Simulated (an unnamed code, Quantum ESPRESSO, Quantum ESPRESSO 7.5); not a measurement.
# honeycomb BAs, 1 layer: capacitance across a vacuum gap

Wanted: the capacitance of honeycomb BAs, 1 layer by the effective screening medium.

Main program and level: Quantum ESPRESSO 7.5; plane-wave DFT, PBE, GBRV ultrasoft pseudopotentials (geometry by the unnamed code with PAW datasets; geometry under PBE).

### Step 1. Set-up

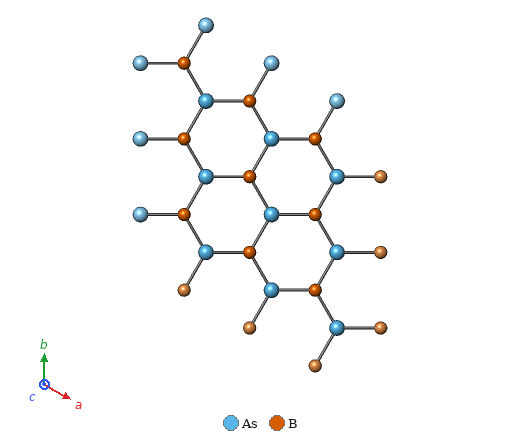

The starting structure, seen from above (arsenic blue, boron orange). 3×3×1 cells are drawn. Some periodic images of atoms are drawn too.

The cell holds 2 atoms: 1 As and 1 B. Cell: a = 3.390 Å, b = 3.390 Å, c = 16.000 Å, α = 90.0°, β = 90.0°, γ = 120.0°. It derives from BAs. Vacuum lies along c.

This sheet is a model structure: its symmetry is held, and its stability is not tested here.

### Step 2. Geometry from the unnamed code

A relaxation in the unnamed code fixes the structure of this slab for the runs on it.

Contents of input.yaml:

```yaml
crystal:
  lattice:
    - [3.39, 0.0, 0.0]
    - [-1.695, 2.9358261188, 0.0]
    - [0.0, 0.0, 16.0]
  atoms:
    - { symbol: As, position: [0.6666666667, 0.3333333333, 0.5] }
    - { symbol: B, position: [0.3333333333, 0.6666666667, 0.5] }
kpoints:
  mp_grid: { grid: [12, 12, 1] }
hamiltonian:
  xc: pbe
scf:
  occupations: { method: fermi_dirac, width: 0.05 }
  convergence: { dr2_threshold: 1.0e-08 }
efield:
  axis: 3
  dipole_correction: true
  ramp_position: 0.97
  ramp_width: 0.04
relax:
  f_tol: 0.01
  cell: { fix: [c, alpha, beta] }
output:
  write_potential: true
  write_density: true
  volumetric_format: npy
```

Run with:

```
> dft run input.yaml --threads 4 --pin off --max-ram 8192MiB --backend cpu --events-out ev --progress --plain --runs-dir out
```

Numbers of over 12 decimals in the logs are rounded to 6 here.

The log of the run:

```text
Warning: relax.cell: scf.convergence.dr2_threshold = 1e-8 eV is looser than the 2e-10 eV advised for a relaxation that steers and ends on the stress (1e-10 eV for each atom of the cell: 2). What an SCF threshold leaves in a stress goes as its square root, and in the free energy as the threshold itself, and one threshold admits the most on a small cell: [figures from the program's tests cut] Set scf.convergence.dr2_threshold to 2e-10 eV or tighter. The threshold is an SCF's pass mark: one that does not reach it within its budget of iterations ends unconverged, or closes short of it on a stop that the run arms, and scf.convergence.dr2_threshold's page says what that costs each kind of run
Engine: dft, aarch64-unknown-linux-gnu
Pseudopotentials: kind: paw
Pseudopotential: As, paw, valence charge 15, recommended cutoff 420 eV (normal), As.paw
Pseudopotential: B, paw, valence charge 3, recommended cutoff 420 eV (normal), B.paw
Functional definition: PBE
  parameter kappa = 0.804
  parameter beta = 0.066725
  exchange = pbe_x(kappa = kappa, mu = beta*pi^2/3)
  correlation = pbe_c(beta = beta)
Crystal: 2 atoms, lattice volume = 159.239 Å³
Basis set: ecut = 420 eV, 3149 PW (Γ), exchange–correlation on 48×48×216 points (8 copies of the dense FFT grid, shifted against one another)
Bands: 13, of which v1, the nominal top of the filled ones, is band 9 counted from 1 (8 counted from 0)
Symmetry: 6 space group operations
k-points: 19 of 144 (time reversal used)
Non-local potential: As, projectors of the file, l = 0: 2, l = 1: 2, l = 2: 3, l = 3: 1
Non-local potential: B, projectors of the file, l = 0: 2, l = 1: 2, l = 2: 1
PAW form: soft (Blöchl's): semilocal exchange-correlation on the pseudo side does not see the compensation charge
PAW one-centre angular grid: As, 590 points (default); XC on 64 Gauss nodes
PAW one-centre angular grid: B, 110 points (default); XC on 64 Gauss nodes
Initial density: superposition of atomic densities (neutral atoms: chi_scale 0, normalization atom), corrected by the library's trained network
Initial wavefunctions: pseudopotential atomic-orbital guess
Functional: x = pbe(κ = 0.804, μ = 0.219515), c = pbe(β = 0.066725)
SCF iter   1: F=—  HF=-5011.340226 eV  |F-HF|=—  |Δ(HF+E_count)|=         —  Δρ=1.32e-3  dr2=2.76e-3  ethr=1.77e-3  p=-0.000 e·Å  D=-4.46e-4 V/Å  ΔV_dip=0.01 eV  dr2_dipole=2.17e-7  V_vac-E_F(+/−)=4.54/4.53 eV  ⟨swp⟩=6.3  Hψ=1533  notcnv=0
efield: sawtooth ramp at fractional position 0.9700 (set: `efield.ramp_position`, or a place that a band, a saddle search or an elastic batch's reference lends), width 0.0400; the density the first Hamiltonian is built on has a dipole p = -0.000 e·Å; the dipole correction subtracts the counter field D = -4.46e-4 V/Å, which shifts the + side's vacuum level by +0.01 eV against the − side's; the planar-averaged density in the ramp window peaks in size at 4.4e-5 e/Å³
preconditioner: auto → none  [insulator: Δε(μ)=0.729 eV  Ē_g=10.916 eV  σ=0.050 eV  W_gap=1.00  n_scr=8 (ndim 8)  ℏωp=8.3 eV  f_vac=0.734  D(μ)=0.00/eV (n_scr^D=0)  ε∞_Penn≈1.6]
SCF iter   2: F=—  HF=-5011.342283 eV  |F-HF|=—  |Δ(HF+E_count)|=   2.06e-3  Δρ=4.97e-4  dr2=3.46e-4  ethr=1.53e-5  p=-0.000 e·Å  D=-9.47e-5 V/Å  ΔV_dip=0.00 eV  dr2_dipole=7.33e-9  V_vac-E_F(+/−)=4.53/4.53 eV  ⟨swp⟩=2.0  Hψ=528  notcnv=0
SCF iter   3: F=—  HF=-5011.342869 eV  |F-HF|=—  |Δ(HF+E_count)|=   5.86e-4  Δρ=2.55e-4  dr2=8.33e-5  ethr=1.92e-6  p=-0.000 e·Å  D=-1.58e-4 V/Å  ΔV_dip=0.00 eV  dr2_dipole=6.01e-8  V_vac-E_F(+/−)=4.54/4.53 eV  ⟨swp⟩=2.0  Hψ=379  notcnv=0
SCF iter   4: F=—  HF=-5011.343045 eV  |F-HF|=—  |Δ(HF+E_count)|=   1.76e-4  Δρ=2.43e-5  dr2=1.32e-6  ethr=4.63e-7  p=0.000 e·Å  D=1.47e-4 V/Å  ΔV_dip=-0.00 eV  dr2_dipole=1.41e-7  V_vac-E_F(+/−)=4.53/4.54 eV  ⟨swp⟩=2.0  Hψ=391  notcnv=0
SCF iter   5: F=—  HF=-5011.343046 eV  |F-HF|=—  |Δ(HF+E_count)|=   9.51e-7  Δρ=1.32e-5  dr2=3.96e-7  ethr=7.35e-9  p=-0.000 e·Å  D=-8.96e-5 V/Å  ΔV_dip=0.00 eV  dr2_dipole=5.65e-8  V_vac-E_F(+/−)=4.54/4.53 eV  ⟨swp⟩=2.4  Hψ=413  notcnv=0
SCF iter   6: F=—  HF=-5011.343046 eV  |F-HF|=—  |Δ(HF+E_count)|=   1.02e-7  Δρ=6.07e-6  dr2=1.35e-7  ethr=2.20e-9  p=0.000 e·Å  D=6.00e-5 V/Å  ΔV_dip=-0.00 eV  dr2_dipole=2.39e-8  V_vac-E_F(+/−)=4.54/4.54 eV  ⟨swp⟩=3.0  Hψ=433  notcnv=0
SCF iter   7: F=—  HF=-5011.343046 eV  |F-HF|=—  |Δ(HF+E_count)|=   4.49e-9  Δρ=2.56e-6  dr2=2.13e-8  ethr=7.52e-10  p=0.000 e·Å  D=2.34e-5 V/Å  ΔV_dip=-0.00 eV  dr2_dipole=3.55e-9  V_vac-E_F(+/−)=4.54/4.54 eV  ⟨swp⟩=2.0  Hψ=281  notcnv=0
SCF iter   8: F=-5011.343046 eV  HF=-5011.343046 eV  |F-HF|=4.95e-10  |Δ(HF+E_count)|=   3.52e-9  Δρ=8.33e-7  dr2=1.50e-9  ethr=5.56e-11  p=0.000 e·Å  D=5.21e-6 V/Å  ΔV_dip=-0.00 eV  dr2_dipole=1.70e-10  V_vac-E_F(+/−)=4.54/4.54 eV  ⟨swp⟩=8.3  Hψ=1219  notcnv=0
SCF 1 converged in 8 iterations: F = -5011.343046 eV  dr2 = 1.50e-9
  greatest PAW one-centre occupation: 0.999 electrons in one spin orbital (limit 2), on the As atom at site 0 (counted from 0), in its partial waves of l = 2
relax step   1: F+E_penalty+E_count = -5011.34304615 eV  Δ(F+E_penalty+E_count) = +0.000e0 eV  max|allowed force component| = 6.318e-6 eV/Å  Δτ_max = 0.0000 Å  P = -0.114 GPa  Ω = 159.239 Å³  fix = [c, alpha, beta]  reactions: c +0.000 GPa  (8 SCF iters, accepted)
Crystal: 2 atoms, lattice volume = 158.919 Å³
Initial density: handed on by an earlier stage of this run
Initial wavefunctions: those handed on with the density
iter 1 solved again at ethr=5.21e-7 eV; its pass at ethr=3.10e-3 eV (dr2=9.39e-5 eV) is discarded
SCF iter   1: F=—  HF=-5011.343352 eV  |F-HF|=—  |Δ(HF+E_count)|=         —  Δρ=1.89e-4  dr2=9.75e-5  ethr=5.21e-7  p=0.000 e·Å  D=5.21e-6 V/Å  ΔV_dip=-0.00 eV  dr2_dipole=1.78e-10  V_vac-E_F(+/−)=4.54/4.54 eV  ⟨swp⟩=2.3  Hψ=1612  notcnv=0
efield: sawtooth ramp at fractional position 0.9700 (set: `efield.ramp_position`, or a place that a band, a saddle search or an elastic batch's reference lends), width 0.0400; the density the first Hamiltonian is built on has a dipole p = 0.000 e·Å; the dipole correction subtracts the counter field D = 5.21e-6 V/Å, which shifts the + side's vacuum level by -0.00 eV against the − side's; the planar-averaged density in the ramp window peaks in size at 3.3e-7 e/Å³
preconditioner: auto → none  [insulator: Δε(μ)=0.753 eV  Ē_g=10.974 eV  σ=0.050 eV  W_gap=1.00  n_scr=8 (ndim 8)  ℏωp=8.3 eV  f_vac=0.730  D(μ)=0.00/eV (n_scr^D=0)  ε∞_Penn≈1.6]
[...]
SCF 2 converged in 5 iterations: F = -5011.343323 eV  dr2 = 3.23e-9
relax step   2: F+E_penalty+E_count = -5011.34332261 eV  Δ(F+E_penalty+E_count) = -2.765e-4 eV  max|allowed force component| = 6.660e-6 eV/Å  Δτ_max = 0.0000 Å  P = -0.047 GPa  Ω = 158.919 Å³  energy of the carried Pulay correction = +3.509e-5 eV  fix = [c, alpha, beta]  reactions: c +0.000 GPa  (5 SCF iters, accepted)
Crystal: 2 atoms, lattice volume = 158.693 Å³
iter 1 solved again at ethr=2.59e-7 eV; its pass at ethr=3.10e-3 eV (dr2=4.66e-5 eV) is discarded
SCF iter   1: F=—  HF=-5011.343410 eV  |F-HF|=—  |Δ(HF+E_count)|=         —  Δρ=1.33e-4  dr2=4.84e-5  ethr=2.59e-7  p=0.000 e·Å  D=6.84e-6 V/Å  ΔV_dip=-0.00 eV  dr2_dipole=3.23e-10  V_vac-E_F(+/−)=4.54/4.54 eV  ⟨swp⟩=2.2  Hψ=1610  notcnv=0
efield: sawtooth ramp at fractional position 0.9700 (set: `efield.ramp_position`, or a place that a band, a saddle search or an elastic batch's reference lends), width 0.0400; the density the first Hamiltonian is built on has a dipole p = 0.000 e·Å; the dipole correction subtracts the counter field D = 6.84e-6 V/Å, which shifts the + side's vacuum level by -0.00 eV against the − side's; the planar-averaged density in the ramp window peaks in size at 3.2e-7 e/Å³
preconditioner: auto → none  [insulator: Δε(μ)=0.754 eV  Ē_g=10.981 eV  σ=0.050 eV  W_gap=1.00  n_scr=8 (ndim 8)  ℏωp=8.3 eV  f_vac=0.730  D(μ)=0.00/eV (n_scr^D=0)  ε∞_Penn≈1.6]
SCF iter   2: F=—  HF=-5011.343398 eV  |F-HF|=—  |Δ(HF+E_count)|=   1.20e-5  Δρ=4.93e-5  dr2=5.00e-6  ethr=2.59e-7  p=-0.000 e·Å  D=-6.73e-6 V/Å  ΔV_dip=0.00 eV  dr2_dipole=2.97e-10  V_vac-E_F(+/−)=4.53/4.53 eV  ⟨swp⟩=2.0  Hψ=318  notcnv=0
SCF iter   3: F=—  HF=-5011.343397 eV  |F-HF|=—  |Δ(HF+E_count)|=   1.16e-6  Δρ=1.45e-5  dr2=2.93e-7  ethr=2.78e-8  p=0.000 e·Å  D=3.50e-6 V/Å  ΔV_dip=-0.00 eV  dr2_dipole=8.34e-11  V_vac-E_F(+/−)=4.53/4.53 eV  ⟨swp⟩=2.0  Hψ=319  notcnv=0
SCF iter   4: F=—  HF=-5011.343397 eV  |F-HF|=—  |Δ(HF+E_count)|=   3.74e-8  Δρ=4.38e-6  dr2=2.08e-8  ethr=1.63e-9  p=-0.000 e·Å  D=-5.76e-6 V/Å  ΔV_dip=0.00 eV  dr2_dipole=2.21e-10  V_vac-E_F(+/−)=4.53/4.53 eV  ⟨swp⟩=2.1  Hψ=322  notcnv=0
SCF iter   5: F=-5011.343397 eV  HF=-5011.343397 eV  |F-HF|=2.25e-9  |Δ(HF+E_count)|=   5.68e-9  Δρ=1.11e-6  dr2=3.68e-9  ethr=5.56e-11  p=0.000 e·Å  D=9.23e-6 V/Å  ΔV_dip=-0.00 eV  dr2_dipole=5.77e-10  V_vac-E_F(+/−)=4.53/4.53 eV  ⟨swp⟩=8.5  Hψ=1323  notcnv=0
SCF 3 converged in 5 iterations: F = -5011.343397 eV  dr2 = 3.68e-9
relax step   3: F+E_penalty+E_count = -5011.34339669 eV  Δ(F+E_penalty+E_count) = -7.408e-5 eV  max|allowed force component| = 6.225e-6 eV/Å  Δτ_max = 0.0000 Å  P = +0.000 GPa  Ω = 158.693 Å³  energy of the carried Pulay correction = +5.980e-5 eV  fix = [c, alpha, beta]  reactions: c +0.000 GPa  (5 SCF iters, accepted)
Initial wavefunctions: pseudopotential atomic-orbital guess (no wavefunctions were taken with the density)
iter 1 solved again at ethr=5.34e-8 eV; its pass at ethr=3.10e-3 eV (dr2=9.61e-6 eV) is discarded
SCF iter   1: F=—  HF=-5011.343341 eV  |F-HF|=—  |Δ(HF+E_count)|=         —  Δρ=2.72e-6  dr2=5.08e-9  ethr=5.34e-8  p=0.000 e·Å  D=9.23e-6 V/Å  ΔV_dip=-0.00 eV  dr2_dipole=5.78e-10  V_vac-E_F(+/−)=4.53/4.53 eV  ⟨swp⟩=4.2  Hψ=2307  notcnv=0
efield: sawtooth ramp at fractional position 0.9700 (set: `efield.ramp_position`, or a place that a band, a saddle search or an elastic batch's reference lends), width 0.0400; the density the first Hamiltonian is built on has a dipole p = 0.000 e·Å; the dipole correction subtracts the counter field D = 9.23e-6 V/Å, which shifts the + side's vacuum level by -0.00 eV against the − side's; the planar-averaged density in the ramp window peaks in size at 3.2e-7 e/Å³
preconditioner: auto → none  [insulator: Δε(μ)=0.758 eV  Ē_g=10.978 eV  σ=0.050 eV  W_gap=1.00  n_scr=8 (ndim 8)  ℏωp=8.3 eV  f_vac=0.730  D(μ)=0.00/eV (n_scr^D=0)  ε∞_Penn≈1.6]
SCF iter   2: F=-5011.343343 eV  HF=-5011.343343 eV  |F-HF|=4.03e-10  |Δ(HF+E_count)|=   2.47e-6  Δρ=1.44e-6  dr2=3.19e-9  ethr=2.82e-11  p=-0.000 e·Å  D=-8.93e-6 V/Å  ΔV_dip=0.00 eV  dr2_dipole=5.32e-10  V_vac-E_F(+/−)=4.53/4.53 eV  ⟨swp⟩=11.8  Hψ=1774  notcnv=0
SCF 4 converged in 2 iterations: F = -5011.343343 eV  dr2 = 3.19e-9
relax step   4: F+E_penalty+E_count = -5011.34334337 eV  Δ(F+E_penalty+E_count) = +5.332e-5 eV  max|allowed force component| = 1.750e-5 eV/Å  Δτ_max = 0.0000 Å  P = +0.000 GPa  Ω = 158.693 Å³  fix = [c, alpha, beta]  reactions: c +0.000 GPa  stress off target by 2.19e-5 GPa on what of the cell is left free  SCF on the basis re-selected at this cell (its energy is not comparable with the rows above)  (2 SCF iters)
basis re-selected at this cell: Δ(F+E_penalty+E_count) = +5.332e-5 eV, ΔP = -0.000 GPa vs the last step (what re-selecting the basis moved, of the pressure what is left beyond the Pulay correction that the steps carried, after the strain that the cell walked since its last selection, with what the two solves' SCF thresholds leave and, on support functions, any second-order correction that the steps lacked; it is no m [...]
SCF converged after 2 iterations
Free energy (F): -5011.343343 eV
Harris-Foulkes:  -5011.343343 eV  (|F-HF|=4.03e-10)
Internal energy: -5011.343331 eV  (E = F + TS)
E sigma→0 (E₀):  -5011.343337 eV
Entropy (-TS):   -0.000012 eV (-0.006 meV/atom)
Fermi energy:    -1.832740 eV
Dipole field:    D = 0.000026 V/Å  (p = 0.000023 e·Å, saw-weighted, corrected)
Work function:   Φ+ = 4.5291 eV   Φ− = 4.5295 eV
Levels:          The Fermi level and band energies are counted from a zero that moves with the ramp; work functions are not
--- Per-component energies (eV) ---
  E_band       = -443.256293
  E_kinetic    = 149.268645
  E_local      = -8005.179236  (includes V_loc(G=0)·N_el)
  E_nonlocal   = -657.571307
  E_hartree    = 3979.138450
  E_xc         = -109.689194
  E_vxc        = -115.216509  (∫ρ·V_xc dr)
  E_paw        = -1915.168343  (= ΣΔE_a)
  E_vpaw       = 227.164274  (= ΣTr[D̂ρ^β])
  E_aug_tail   = 0.000004  (compensation charges beyond the density's cutoff)
  E_efield     = 0.000000  (sawtooth field / dipole correction)
  E_vefield    = -0.000075  (∫n·V_field dr)
  E_ewald      = 1547.857649
  E_smearing   = -0.000012  (= −TS)
  E_closure    = -0.000000  (closes the sum)
  Σ components = -5011.343343   (vs F -5011.343343, Δ=0.00e0)
--- Forces (eV/Å), atoms counted from 1 ---
  atom   1  As     0.00000000     0.00000000    -0.00000434
  atom   2  B      0.00000000    -0.00000000    -0.00003934
  max |Σ_I F_I| component: 4.37e-5 eV/Å
--- Stress (GPa, compression-positive) ---
       -0.000022       0.000000       0.000000
        0.000000      -0.000022       0.000000
        0.000000       0.000000       0.000233
  P = ⅓ Tr σ = 0.0001 GPa (0.001 kbar)
--- Band table (eV; the first three rows and the last of 19) ---
  k-point 0: bands = [... 5 lower, -16.0320, -6.1285, -3.7456, -3.7456, 1.3912, 1.5821, 2.5162, 2.6078]
  k-point 1: bands = [... 5 lower, -15.9361, -6.0198, -4.3802, -3.9551, 1.5227, 1.7334, 2.6324, 2.8658]
  k-point 2: bands = [... 5 lower, -15.6517, -5.7574, -5.6968, -4.4408, 1.4348, 1.9119, 2.9674, 3.4925]
  k-point 18: bands = [... 5 lower, -13.1465, -10.1005, -8.1925, -2.2120, -1.4535, 4.2086, 4.3949, 6.2671]
--- Relaxed structure (3 steps of the walk, 3 accepted, 1 SCFs on fresh bases) ---
  F+E_penalty+E_count = -5011.34334337 eV   max|allowed force component| = 1.750e-5 eV/Å   (the final SCF, on the basis selected at the relaxed cell)
  cell:  # Å, volume = 158.6931 Å³
    - [3.384183, -4.305783123402639e-19, 0]
    - [-1.692091, 2.930788, 0]
    - [0, 0, 16.0]
  atoms:
    - { symbol: As, position: [0.666667, 0.333333, 0.500000] }
    - { symbol: B, position: [0.333333, 0.666667, 0.500000] }
```

Run time: 3.9 s. Hardware: 4 threads of Arm Neoverse V1, shared host; peak memory 0.41 GiB.

Step by step:

```
step  energy less that of the first step (eV)  largest force component (eV/Å)  pressure (GPa)  volume (Å³)
   1                                   0.0000                          0.0000           -0.11       159.24
   2                                  -0.0003                          0.0000           -0.05       158.92
   3                                  -0.0004                          0.0000            0.00       158.69
  4*                                  -0.0003                          0.0000            0.00       158.69
```

Relaxation steps marked * repeat the geometry before them on a plane-wave basis chosen anew for their cell, so energy and pressure can jump there.

Forces are held to the 6 operations that the run works with; a distortion that breaks them can't arise in this run.

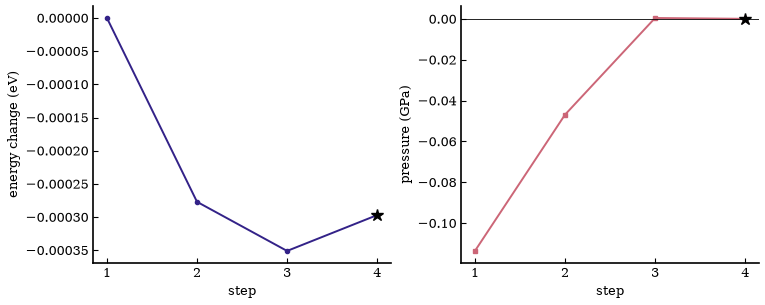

Energy and pressure along the relaxation. Stars mark steps on a basis chosen anew.

```csv
cell as run,before,after,change
a (Å),3.390,3.384,-0.2 %
b (Å),3.390,3.384,-0.2 %
```

Final coordinates:

```xyz
2
Lattice="3.3842 0.0000 0.0000 -1.6921 2.9308 0.0000 0.0000 0.0000 16.0000" Properties=species:S:1:pos:R:3
As    1.6921    0.9769    8.0000
B     0.0000    1.9539    8.0000
```

This step gave:

```
free energy                                                      : -5011.3433 eV
Fermi energy                                                     : -1.833 eV
gap by band count                                                : 0.7585 eV
symmetry operations                                              : 6
dipole along the normal                                          : 2.27e-5 e·Å
vacuum level at the upper face over a Fermi level inside the gap : 4.529 eV
vacuum level at the lower face over a Fermi level inside the gap : 4.529 eV
```

[end of part 1 of 4]

[Logs are printed without paths, hosts, clocks, repeated set-up lines and the standing remarks that a program may print on its own settings, such as how far it seeks lower states.]

[Hosts, paths, dates, database ids (printed as entryN), source tags and the programs' standing remarks are cut or masked in the printed files.]

[Maps of the electrostatic potential energy from the unnamed code leave out the sawtooth potential of an applied field or a dipole correction, so their vacuum need not be flat; planar profiles and work functions include it.]
